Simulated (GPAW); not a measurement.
## HfSi2N4 monolayer in an electric field

Wanted: the out-of-plane polarisability of HfSi2N4 monolayer.

Calculated with GPAW 26.7.0; GPAW, PAW setups; layer in a repeated cell with vacuum, relaxation of atoms and in-plane cell, in the first sound run; inputs show where later runs differ.

## (1) Set-up

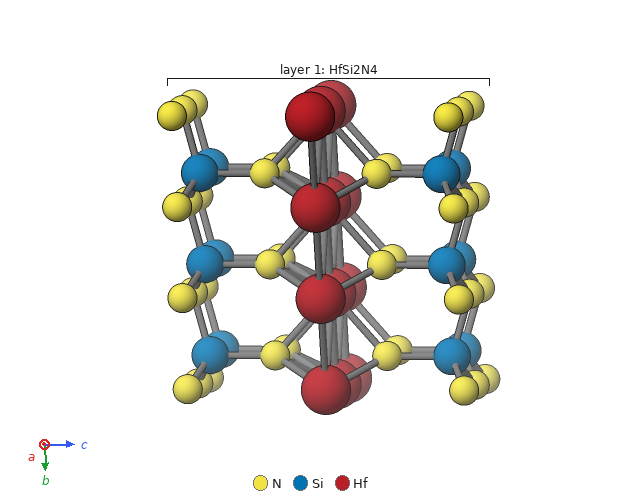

Start, viewed from the side, with the c axis across the page; nitrogen yellow, silicon blue, hafnium red. 2×3×1 cells are drawn. Bonds to atoms that aren't drawn are left out. Some periodic images of atoms are drawn too.

The cell holds 7 atoms: 4 N, 2 Si and 1 Hf. Its edges and angles: a = 2.920 Å, b = 2.920 Å, c = 23.464 Å, α = 90.0°, β = 90.0°, γ = 120.0°. Vacuum lies along c.

## (2) Relaxing the atoms

Forces are removed first; all later runs use this geometry.

The input, run.py:

```python
import json
import numpy as np
from ase import Atoms
from ase.filters import FrechetCellFilter
from ase.optimize import BFGS
from gpaw import GPAW, PW

slab = Atoms(
    ['N', 'Si', 'N', 'Hf', 'N', 'Si', 'N'],
    positions=[
        [0.00000, 0.00000, 8.00000],
        [-0.00000, 1.68586, 8.46943],
        [-0.00000, 1.68586, 10.21943],
        [0.00000, 0.00000, 11.73208],
        [-0.00000, 1.68586, 13.24472],
        [-0.00000, 1.68586, 14.99472],
        [0.00000, 0.00000, 15.46415]],
    cell=[[2.92, 0.0, 0.0], [-1.46, 2.52879, 0.0], [0.0, 0.0, 23.4642]],
    pbc=[True, True, True])

slab.calc = GPAW(mode=PW(600), xc='PBE', kpts={'size': (12, 12, 1), 'gamma': True},
                 occupations={'name': 'fermi-dirac', 'width': 0.05}, nbands='200%',
                 convergence={'density': 1e-05}, maxiter=200,
                 symmetry={'tolerance': 1e-3}, txt='slab.txt')
result = {}
# The in-plane cell is free; stress needs a cell that repeats along all three vectors
path = []
opt = BFGS(FrechetCellFilter(slab, mask=[1, 1, 0, 0, 0, 1]), maxstep=0.2)
opt.attach(lambda: path.append((slab.get_potential_energy(), slab.positions.tolist(), slab.get_forces().tolist())))
result['relaxed'] = bool(opt.run(fmax=0.02, steps=45))
result['path'] = path
result['cell'] = slab.cell.tolist()
print('in-plane lattice', slab.cell.cellpar().round(4)[[0, 1, 5]])
energy = slab.get_potential_energy()
fermi = slab.calc.get_fermi_level()
v = slab.calc.get_electrostatic_potential().mean((0, 1)) - fermi
n = slab.calc.get_pseudo_density().mean((0, 1))
L = slab.cell[2, 2]
z = np.arange(len(v)) * L / len(v)
low, high = slab.positions[:, 2].min(), slab.positions[:, 2].max()
below, above = np.interp([low - 5.8, high + 5.8], z, v)
slopes = [np.interp(x, z, np.gradient(v, z)) for x in (low - 5.8, high + 5.8)]
eps = np.array([[slab.calc.get_eigenvalues(k, s) for k in range(len(slab.calc.get_ibz_k_points()))]
                for s in range(slab.calc.get_number_of_spins())]) - fermi
top, bottom = eps[eps < 0].max(), eps[eps > 0].min()
dipole = slab.get_dipole_moment()[2]
print(f'energy {energy:.4f} eV, Fermi level {fermi:.4f} eV, dipole {dipole:.5f} e A')
print(f'potential 5.8 A off the faces, from the Fermi level: lower {below:.4f} eV, upper {above:.4f} eV')
print(f'slope of the potential there: lower {slopes[0]:.5f}, upper {slopes[1]:.5f} eV/A')
print(f'nearest levels on the mesh: {top:.4f} and {bottom:.4f} eV')
print('magnetic moment', round(slab.get_magnetic_moment(), 3))
result.update(energy=energy, fermi=fermi, dipole=dipole, below=below, above=above, slopes=slopes, edges=[top, bottom],
              z=z.tolist(), v=v.tolist(), n=n.tolist(), positions=slab.positions.tolist(),
              forces=slab.get_forces(apply_constraint=False).tolist(), moments=slab.get_magnetic_moments().tolist())
json.dump(result, open('result.json', 'w'))
```

Launch:

```console
> OMP_NUM_THREADS=1 OPENBLAS_NUM_THREADS=1 python run.py
```

What it wrote:

```text
Step          Energy          fmax
BFGS:    0      -56.485452        4.074961
BFGS:    1      -56.965751        2.426877
BFGS:    2      -57.452213        1.088582
BFGS:    3      -57.530068        1.149336
BFGS:    4      -57.964021        1.202263
BFGS:    5      -58.057391        0.764515
BFGS:    6      -58.101754        0.067041
BFGS:    7      -58.100895        0.056711
BFGS:    8      -58.098845        0.044637
BFGS:    9      -58.095035        0.044539
BFGS:   10      -58.093256        0.019446
in-plane lattice [  3.0072   3.0071 120.    ]
energy -58.0933 eV, Fermi level 0.3204 eV, dipole -0.00097 e A
potential 5.8 A off the faces, from the Fermi level: lower 5.6829 eV, upper 5.6869 eV
slope of the potential there: lower -0.00142, upper -0.00027 eV/A
nearest levels on the mesh: -0.7133 and 0.8070 eV
magnetic moment 0.0
```

The job ended after 21 min (1 thread of Arm Neoverse V1, shared host; peak memory 0.56 GiB).

Numbers from this step:

```
dipole along the normal                    : -9.74e-4 e·Å
levels nearest the Fermi level on the mesh : -0.7133, 0.8070 eV from the Fermi level
```

The electrostatic potential energy of an electron (without an applied field's), less the Fermi level, planar mean oscillates, so the rows of the table below give means over windows of 1.04 Å about each position, cut where the curve ends. Its maxima inside the range that stand out by 2 % of the span (Å: eV): 9.8: 0.627, 10.9: -7.57, 12.6: -7.57, 13.6: 0.633. Its minima: 8.3: -22.2, 10.5: -11.7, 11.7: -26.5, 12.9: -11.7, 15.1: -22.1.

Electrostatic potential energy of an electron (without an applied field's), less the Fermi level, planar mean against z; means over each step:

```tsv
z (Å)	electrostatic potential energy of an electron (without an applied field's), less the Fermi level, planar mean (eV)
0.52	5.69
1.56	5.68
2.60	5.68
3.64	5.68
4.68	5.68
5.72	5.66
6.76	5.17
7.80	-6.53
8.84	-15.6
9.88	-2.46
10.92	-11.5
11.96	-19.9
13.00	-7.37
14.04	-4.71
15.08	-18.0
16.12	2.27
17.16	5.57
18.20	5.68
19.24	5.69
20.28	5.69
21.32	5.69
22.36	5.69
```

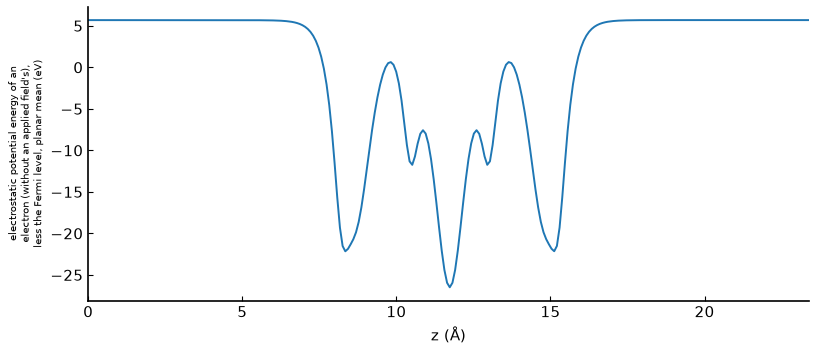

Electrostatic potential energy of an electron (without an applied field's), less the Fermi level, planar mean, plotted against z.

The pseudo valence density, planar mean oscillates, so the rows of the table below give means over windows of 1 Å about each position, cut where the curve ends. Its maxima inside the range that stand out by 2 % of the span (Å: e/Å³): 8.3: 0.819, 10.6: 0.735, 11.6: 1.27, 12.9: 0.735, 15.1: 0.819. Its minima: 9.4: 0.237, 10.9: 0.631, 12.5: 0.631, 14.1: 0.237.

The pseudo valence density, planar mean by z; means over each step:

```tsv
z (Å)	pseudo valence density, planar mean (e/Å³)
5	1.1e-4
6	0.00255
7	0.0657
8	0.615
9	0.385
10	0.462
11	0.744
12	0.980
13	0.641
14	0.289
15	0.653
16	0.259
17	0.0112
18	4.6e-4
19	2.1e-5
```

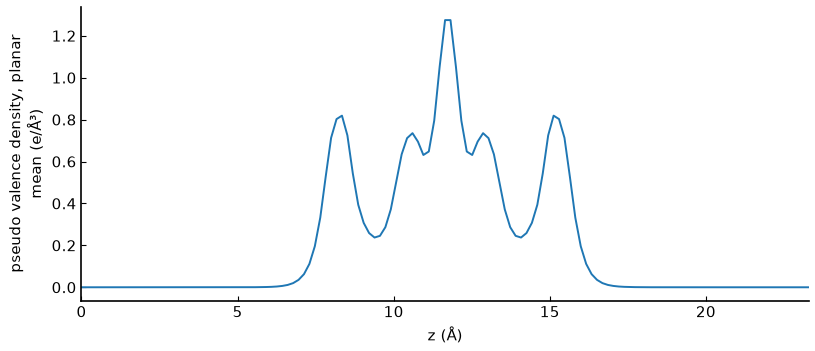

Pseudo valence density, planar mean against z.

The relaxation lowered the energy of the cell by 1.61 eV (energies extrapolated to zero smearing; the optimiser's log prints free energies). The largest force left on a free atom is 0.019 eV/Å.

## (3) The slab's potential

With the geometry fixed, the planar mean of the potential gives the vacuum level on each side.

This step: GPAW, PAW setups; slab in vacuum (GPAW 26.7.0).

The cell differs from the one that the last finished run ended in (c 23.464 → 23.026 Å).

Edit run.py of step 2 so:

```diff
@@ -3,4 +3,2 @@
 from ase import Atoms
-from ase.filters import FrechetCellFilter
-from ase.optimize import BFGS
 from gpaw import GPAW, PW
@@ -10,25 +8,18 @@
     positions=[
-        [0.00000, 0.00000, 8.00000],
-        [-0.00000, 1.68586, 8.46943],
-        [-0.00000, 1.68586, 10.21943],
-        [0.00000, 0.00000, 11.73208],
-        [-0.00000, 1.68586, 13.24472],
-        [-0.00000, 1.68586, 14.99472],
-        [0.00000, 0.00000, 15.46415]],
-    cell=[[2.92, 0.0, 0.0], [-1.46, 2.52879, 0.0], [0.0, 0.0, 23.4642]],
-    pbc=[True, True, True])
+        [-0.00000, 0.00000, 8.00000],
+        [-0.00000, 1.73618, 8.49455],
+        [-0.00000, 1.73618, 10.24572],
+        [-0.00000, 0.00000, 11.51304],
+        [-0.00000, 1.73618, 12.78036],
+        [-0.00000, 1.73618, 14.53153],
+        [-0.00000, 0.00000, 15.02608]],
+    cell=[[3.00715, 0.0, 0.0], [-1.50358, 2.60426, 0.0], [0.0, 0.0, 23.0261]],
+    pbc=[True, True, False])
 
-slab.calc = GPAW(mode=PW(600), xc='PBE', kpts={'size': (12, 12, 1), 'gamma': True},
+slab.calc = GPAW(mode=PW(500), xc='PBE', kpts={'size': (12, 12, 1), 'gamma': True},
                  occupations={'name': 'fermi-dirac', 'width': 0.05}, nbands='200%',
                  convergence={'density': 1e-05}, maxiter=200,
+                 poissonsolver={'dipolelayer': 'xy'},
                  symmetry={'tolerance': 1e-3}, txt='slab.txt')
 result = {}
-# The in-plane cell is free; stress needs a cell that repeats along all three vectors
-path = []
-opt = BFGS(FrechetCellFilter(slab, mask=[1, 1, 0, 0, 0, 1]), maxstep=0.2)
-opt.attach(lambda: path.append((slab.get_potential_energy(), slab.positions.tolist(), slab.get_forces().tolist())))
-result['relaxed'] = bool(opt.run(fmax=0.02, steps=45))
-result['path'] = path
-result['cell'] = slab.cell.tolist()
-print('in-plane lattice', slab.cell.cellpar().round(4)[[0, 1, 5]])
 energy = slab.get_potential_energy()
```

What it wrote:

```text
energy -56.3594 eV, Fermi level 0.4617 eV, dipole -0.00047 e A
potential 5.8 A off the faces, from the Fermi level: lower 5.6606 eV, upper 5.6688 eV
slope of the potential there: lower -0.00049, upper 0.00049 eV/A
nearest levels on the mesh: -0.7030 and 0.7962 eV
magnetic moment 0.0
```

Elapsed: 64 s, on 1 thread; peak memory 0.26 GiB.

Numbers from this step:

```yaml
dipole_along_the_normal: -4.73e-4 e·Å
levels_nearest_the_fermi_level_on_the_mesh: -0.7030, 0.7962 eV from the Fermi level
upper_work_function: 5.669 eV
lower_work_function: 5.661 eV
upper_ionisation_energy: 6.372 eV
```

The electrostatic potential energy of an electron (without an applied field's), less the Fermi level, planar mean oscillates, so the rows of the table below give means over windows of 1.06 Å about each position, cut where the curve ends. Its maxima inside the range that stand out by 2 % of the span (Å: eV): 9.6: 0.607, 10.6: -7.60, 12.4: -7.60, 13.4: 0.611. Its minima: 8.2: -22.2, 10.3: -11.8, 11.5: -26.5, 12.8: -11.8, 14.9: -22.2.

The electrostatic potential energy of an electron (without an applied field's), less the Fermi level, planar mean by z; means over each step:

```tsv
z (Å)	electrostatic potential energy of an electron (without an applied field's), less the Fermi level, planar mean (eV)
0.53	5.66
1.59	5.66
2.65	5.66
3.71	5.66
4.77	5.66
5.83	5.60
6.89	4.03
7.95	-14.8
9.01	-8.20
10.07	-5.97
11.13	-17.6
12.19	-13.1
13.25	-3.46
14.31	-13.9
15.37	-8.44
16.43	5.04
17.49	5.64
18.55	5.67
19.61	5.67
20.67	5.67
21.73	5.67
22.79	5.67
```

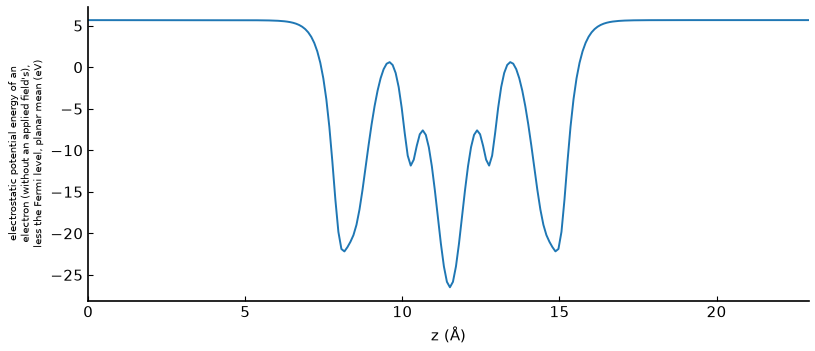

Electrostatic potential energy of an electron (without an applied field's), less the Fermi level, planar mean, plotted against z.

The pseudo valence density, planar mean oscillates, so the rows of the table below give means over windows of 1 Å about each position, cut where the curve ends. Its maxima inside the range that stand out by 2 % of the span (Å: e/Å³): 8.1: 0.818, 10.4: 0.733, 11.5: 1.31, 12.7: 0.733, 15.0: 0.818. Its minima: 9.2: 0.237, 10.7: 0.629, 12.3: 0.629, 13.8: 0.237.

Table of pseudo valence density, planar mean by z; means over each step:

```tsv
z (Å)	pseudo valence density, planar mean (e/Å³)
4	1.1e-5
5	2.2e-4
6	0.00511
7	0.131
8	0.681
9	0.310
10	0.560
11	0.851
12	0.864
13	0.571
14	0.304
15	0.681
16	0.144
17	0.00547
18	2.4e-4
19	1.2e-5
```

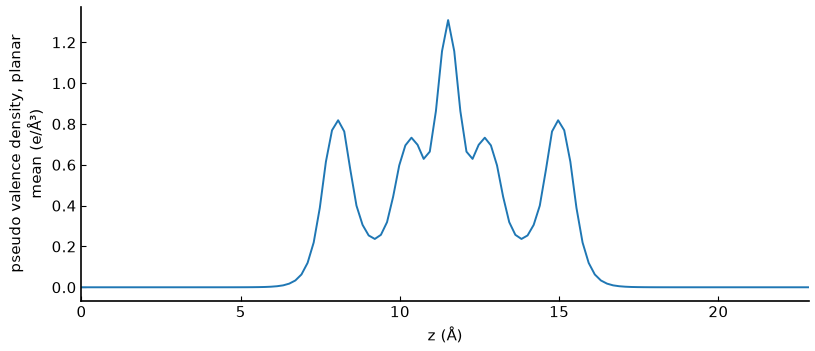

Pseudo valence density, planar mean, plotted against z.

Force by atom:

```tsv
atom	x (eV/Å)	y (eV/Å)	z (eV/Å)	size
N1	0.0000	0.0000	-0.0667	0.0667
Si2	0.0000	0.0000	0.0322	0.0322
N3	0.0000	0.0000	0.0543	0.0543
Hf4	0.0000	0.0000	0.0000	0.0000
N5	0.0000	0.0000	-0.0543	0.0543
Si6	0.0000	0.0000	-0.0322	0.0322
N7	0.0000	0.0000	0.0667	0.0667
```

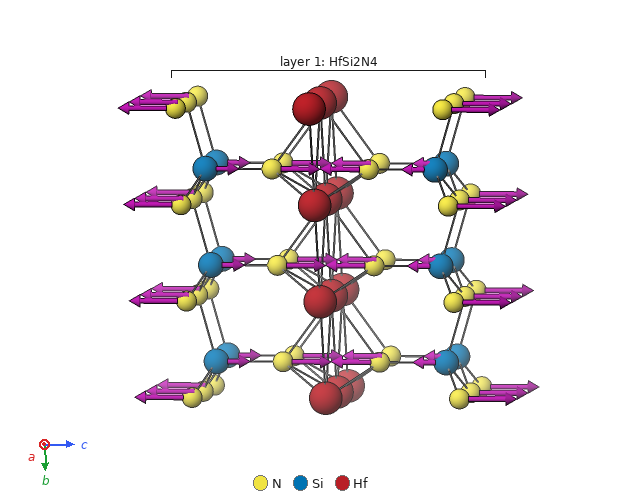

Force as arrows, the longest 0.0667 eV/Å. Bonds to atoms that aren't drawn are left out. 2×3×1 cells are drawn. Some periodic images of atoms are drawn too.

The layer is gapped, so the Fermi level lies somewhere inside the gap, set by smearing and numerics, and these work functions are no property of the material; the band edges below the vacuum level are. The potential is flat to 4.9e-4 eV/Å where it is read, so the vacuum is wide enough.

## (4) Field on

A uniform field along the normal polarises the slab; the atoms stay fixed, so this is the electronic response alone.

Edit run.py of step 3 so:

```diff
@@ -4,2 +4,3 @@
 from gpaw import GPAW, PW
+from gpaw.external import ConstantElectricField
 
@@ -22,2 +23,3 @@
                  poissonsolver={'dipolelayer': 'xy'},
+                 external=ConstantElectricField(-0.2, [0, 0, 1]),
                  symmetry={'tolerance': 1e-3}, txt='slab.txt')
```

What it wrote:

```text
energy -56.3665 eV, Fermi level 0.4634 eV, dipole -0.06967 e A
potential 5.8 A off the faces, from the Fermi level: lower 4.8590 eV, upper 6.4687 eV
slope of the potential there: lower -0.00049, upper 0.00049 eV/A
nearest levels on the mesh: -0.7009 and 0.7937 eV
magnetic moment 0.0
```

Run time: 4 min. Hardware: 1 thread; peak memory 0.58 GiB.

This step gave:

- dipole along the normal: -0.06967 e·Å
- levels nearest the Fermi level on the mesh: -0.7009, 0.7937 eV from the Fermi level
- potential below the slab, the applied field's own ramp left out: 4.859 eV from the Fermi level
- potential above the slab, the applied field's own ramp left out: 6.469 eV from the Fermi level

The electrostatic potential energy of an electron (without an applied field's), less the Fermi level, planar mean oscillates, so the rows of the table below give means over windows of 1.06 Å about each position, cut where the curve ends. Its maxima inside the range that stand out by 2 % of the span (Å: eV): 9.6: 0.252, 10.6: -7.77, 12.4: -7.45, 13.4: 0.961. Its minima: 8.2: -22.8, 10.3: -12.1, 11.5: -26.5, 12.8: -11.6, 14.9: -21.6.

Table of electrostatic potential energy of an electron (without an applied field's), less the Fermi level, planar mean by z; means over each step:

```tsv
z (Å)	electrostatic potential energy of an electron (without an applied field's), less the Fermi level, planar mean (eV)
0.53	5.00
1.59	4.86
2.65	4.86
3.71	4.86
4.77	4.85
5.83	4.80
6.89	3.27
7.95	-15.4
9.01	-8.64
10.07	-6.24
11.13	-17.6
12.19	-13.0
13.25	-3.14
14.31	-13.4
15.37	-7.77
16.43	5.81
17.49	6.44
18.55	6.46
19.61	6.47
20.67	6.47
21.73	6.47
22.79	6.34
```

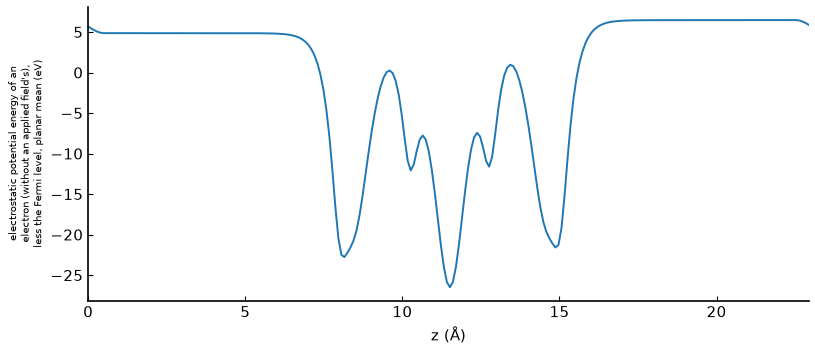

Electrostatic potential energy of an electron (without an applied field's), less the Fermi level, planar mean against z.

Force by atom:

```tsv
atom	x (eV/Å)	y (eV/Å)	z (eV/Å)	size
N1	0.000	0.000	0.004	0.004
Si2	0.000	0.000	-0.084	0.084
N3	-0.002	0.001	0.149	0.149
Hf4	0.000	0.000	-0.104	0.104
N5	-0.002	0.001	0.042	0.042
Si6	0.000	0.000	-0.148	0.148
N7	0.000	0.000	0.139	0.139
```

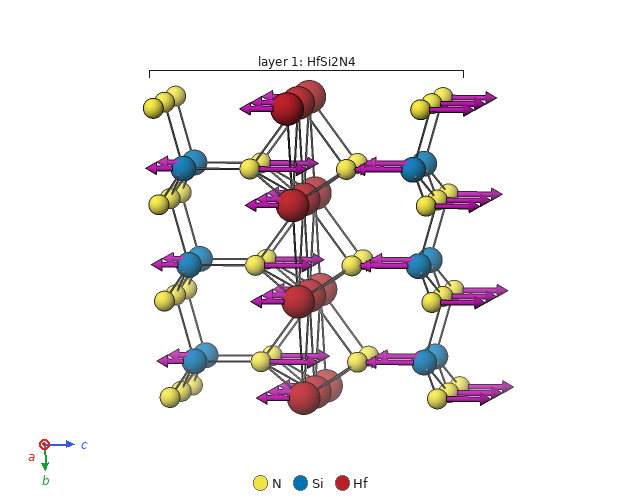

Force as arrows, the longest 0.149 eV/Å. Bonds to atoms that aren't drawn are left out. 2×3×1 cells are drawn. Some periodic images of atoms are drawn too.

The dipole is now -0.0697 e Å, against -4.7e-4 in the run without a field.

(Continued in part 2 of 2.)

[Logs are printed without paths, hosts, clocks, repeated set-up lines and the standing remarks that a program may print on its own settings, such as how far it seeks lower states.]

[Hosts, paths, dates, database ids (printed as entryN), source tags and the programs' standing remarks are cut or masked in the printed files.]
